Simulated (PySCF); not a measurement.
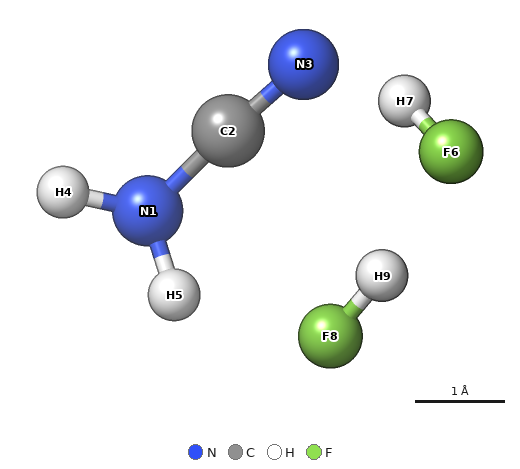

The structure as given in the input (ball-and-stick view, seen at a tilt; atoms are numbered from 1 in the order of the input).

CH4F2N2: excited-state calculation

CH4F2N2, SMILES N#CN.F.F, computed with TDDFT CAM-B3LYP/def2-SVPD, vertical, gas phase, core orbitals frozen in the response (PySCF 2.14.0).

The geometry comes from this level: PBE0-D3(BJ)/def2-SVPD.

## The input
```
{"job": {"kind": "uv", "xc": "CAM-B3LYP", "basis": "def2-SVPD", "nstates": 6, "ntriplets": 2}, "charge": 0, "multiplicity": 1, "parts": [{"atoms": "0-4", "charge": 0, "multiplicity": 1}, {"atoms": "5-6", "charge": 0, "multiplicity": 1}, {"atoms": "7-8", "charge": 0, "multiplicity": 1}]}
N     -0.460993    -0.527399     0.681436
C      0.458533     0.183335     0.055891
N      1.250303     0.867831    -0.449930
H     -0.559560    -1.498395     0.411801
H     -1.333803    -0.022319     0.819120
F      0.138497     2.788750    -1.698220
H      0.744591     2.123289    -1.350948
F     -1.865599     1.872795    -0.387027
H     -1.212281     2.308973    -0.913227
```

The first line tells a small driver script what to run in PySCF; the rest is the geometry in Å.

Hardware: 1 CPU thread, shared host.

Command:
```bash
OMP_NUM_THREADS=1 python <driver script> task.json out
```

## The program's output
```
coarse grid: 7864 points
cycle   1  E = -349.2054357610  dE =  3.174e-01  |g| = 7.505e-01  |ddm| = 3.611e+00
cycle   2  E = -349.1002747973  dE =  1.052e-01  |g| = 1.088e+00  |ddm| = 1.549e+00
cycle   3  E = -349.3153909073  dE = -2.151e-01  |g| = 1.581e-01  |ddm| = 1.012e+00
cycle   4  E = -349.3196001356  dE = -4.209e-03  |g| = 6.392e-02  |ddm| = 1.694e-01
cycle   5  E = -349.3203986861  dE = -7.986e-04  |g| = 7.333e-03  |ddm| = 7.064e-02
cycle   6  E = -349.3204125184  dE = -1.383e-05  |g| = 2.837e-03  |ddm| = 1.977e-02
cycle   7  E = -349.3204142867  dE = -1.768e-06  |g| = 1.003e-03  |ddm| = 3.963e-03
final grid: 77888 points
cycle   8  E = -349.3578042631  dE = -4.127e-05  |g| = 4.151e-03  |ddm| = 4.071e-02
cycle   9  E = -349.3578041207  dE =  1.424e-07  |g| = 4.594e-03  |ddm| = 9.872e-03
cycle  10  E = -349.3578079420  dE = -3.821e-06  |g| = 5.175e-04  |ddm| = 4.989e-03
cycle  11  E = -349.3578079645  dE = -2.252e-08  |g| = 4.934e-04  |ddm| = 9.115e-04
cycle  12  E = -349.3578080146  dE = -5.012e-08  |g| = 8.959e-05  |ddm| = 5.461e-04
cycle  13  E = -349.3578080164  dE = -1.761e-09  |g| = 2.957e-05  |ddm| = 1.021e-04
cycle  14  E = -349.3578080166  dE = -2.252e-10  |g| = 9.497e-06  |ddm| = 3.650e-05
converged SCF energy = -349.3578080166

Static polarisability (au): isotropic 37.143, principal 27.271 34.216 49.941

Singlet excitations
state   eV       nm        f      main configurations
  1   6.2803    197.4   0.00081   H->L+1 0.74, H->L 0.22
  2   7.3340    169.1   0.00205   H->L 0.75, H->L+1 0.22
  3   7.9189    156.6   0.01502   H->L+2 0.51, H-1->L+1 0.32, H-1->L 0.10
  4   8.9444    138.6   0.00706   H-1->L+2 0.78, H-1->L 0.09
  5   9.2843    133.5   0.01548   H-1->L 0.72, H-1->L+1 0.11, H-1->L+2 0.10
  6   9.4339    131.4   0.04298   H->L+3 0.79

Triplet excitations (Tamm-Dancoff, eV): 5.8612 6.2930

== part 1 alone, relaxed ==
coarse grid: 4456 points
cycle   1  E = -148.5169080110  dE =  4.181e-01  |g| = 5.391e-01  |ddm| = 3.012e+00
cycle   2  E = -148.3730453013  dE =  1.439e-01  |g| = 1.006e+00  |ddm| = 1.582e+00
cycle   3  E = -148.5956405212  dE = -2.226e-01  |g| = 5.626e-02  |ddm| = 1.046e+00
cycle   4  E = -148.5961378185  dE = -4.973e-04  |g| = 3.294e-02  |ddm| = 1.012e-01
cycle   5  E = -148.5963706016  dE = -2.328e-04  |g| = 6.399e-03  |ddm| = 3.600e-02
cycle   6  E = -148.5963808239  dE = -1.022e-05  |g| = 1.889e-03  |ddm| = 9.239e-03
cycle   7  E = -148.5963821539  dE = -1.330e-06  |g| = 4.284e-04  |ddm| = 4.658e-03
final grid: 43936 points
cycle   8  E = -148.6160953014  dE = -9.803e-06  |g| = 2.347e-03  |ddm| = 2.362e-02
cycle   9  E = -148.6160951097  dE =  1.917e-07  |g| = 2.695e-03  |ddm| = 4.150e-03
cycle  10  E = -148.6160965151  dE = -1.405e-06  |g| = 5.030e-04  |ddm| = 2.126e-03
cycle  11  E = -148.6160965636  dE = -4.852e-08  |g| = 1.975e-04  |ddm| = 5.845e-04
cycle  12  E = -148.6160965721  dE = -8.477e-09  |g| = 4.087e-05  |ddm| = 2.530e-04
cycle  13  E = -148.6160965725  dE = -4.434e-10  |g| = 3.558e-06  |ddm| = 5.688e-05
converged SCF energy = -148.6160965725

Static polarisability (au): isotropic 25.690, principal 19.136 20.628 37.306

Singlet excitations
state   eV       nm        f      main configurations
  1   6.2560    198.2   0.00000   H->L+1 0.91
  2   6.4310    192.8   0.00187   H->L 0.97
  3   8.0471    154.1   0.00691   H->L+4 0.50, H-1->L+1 0.42
  4   8.4034    147.5   0.00908   H-1->L 0.95
  5   8.5900    144.3   0.03382   H->L+2 0.94
  6   8.8457    140.2   0.00001   H->L+3 0.80, H-3->L+1 0.08

Triplet excitations (Tamm-Dancoff, eV): 5.8185 6.0917

== part 2 alone, relaxed ==
coarse grid: 1712 points
cycle   1  E = -100.3095795812  dE = -7.938e-02  |g| = 4.322e-01  |ddm| = 9.646e-01
cycle   2  E = -100.3004449015  dE =  9.135e-03  |g| = 5.295e-01  |ddm| = 5.320e-01
cycle   3  E = -100.3429006489  dE = -4.246e-02  |g| = 2.563e-02  |ddm| = 2.652e-01
cycle   4  E = -100.3429909308  dE = -9.028e-05  |g| = 2.784e-03  |ddm| = 1.656e-02
cycle   5  E = -100.3429923654  dE = -1.435e-06  |g| = 2.939e-04  |ddm| = 3.464e-03
final grid: 16976 points
cycle   6  E = -100.3516270377  dE = -1.003e-05  |g| = 1.507e-03  |ddm| = 6.603e-03
cycle   7  E = -100.3516270516  dE = -1.388e-08  |g| = 1.670e-03  |ddm| = 1.452e-03
cycle   8  E = -100.3516274703  dE = -4.188e-07  |g| = 1.022e-04  |ddm| = 8.782e-04
cycle   9  E = -100.3516274740  dE = -3.666e-09  |g| = 1.439e-05  |ddm| = 9.596e-05
cycle  10  E = -100.3516274741  dE = -9.076e-11  |g| = 2.648e-06  |ddm| = 1.910e-05
converged SCF energy = -100.3516274741

Static polarisability (au): isotropic 5.534, principal 5.071 5.071 6.459

Singlet excitations
state   eV       nm        f      main configurations
  1  10.1168    122.6   0.03175   H->L 0.79, H-1->L 0.19
  2  10.1168    122.6   0.03175   H-1->L 0.79, H->L 0.19
  3  13.9705     88.7   0.13326   H-2->L 0.81, H->L+3 0.08, H-1->L+2 0.08
  4  14.0456     88.3   0.00000   H->L+2 0.49, H-1->L+3 0.49
  5  14.1217     87.8   0.00000   H-1->L+2 0.46, H->L+3 0.46
  6  14.1218     87.8   0.00000   H-1->L+3 0.46, H->L+2 0.46

Triplet excitations (Tamm-Dancoff, eV): 9.6060 9.6060
```

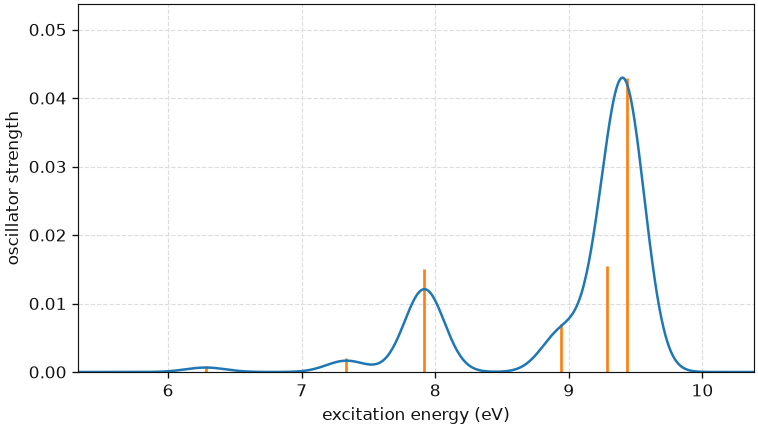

Computed excitations as sticks (degenerate states added up, dark ones marked on the axis), with a Gaussian envelope of 0.35 eV full width at half maximum, scaled to the tallest. Of the 6 states the lowest lies at 6.28 eV (f = 0.001); the strongest line is at 9.43 eV, or 131 nm (f = 0.043).

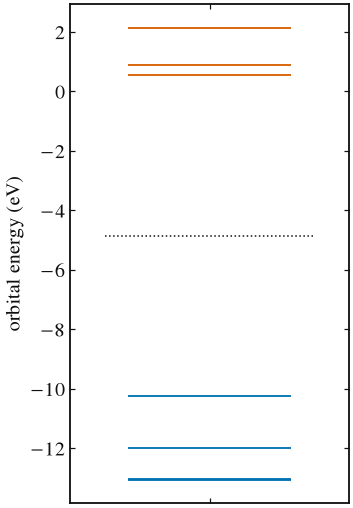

Orbital energies near the frontier; the dotted line parts filled from empty levels, and levels within 0.02 eV of each other stand side by side. Highest filled −10.26 eV, lowest empty 0.54 eV, 10.80 eV apart.

## Results in brief

```csv
quantity,value
outcome,converged
total energy,−349.357808 hartree
HOMO,−10.26 eV
LUMO,0.54 eV
dipole moment,4.33 D
mean polarisability,37.14 a.u.
lowest singlet excitation,6.28 eV
wall time,13 s
peak memory,0.63 GiB
```

Hardware used: one thread of Arm Neoverse V2. The machine was shared with other jobs.
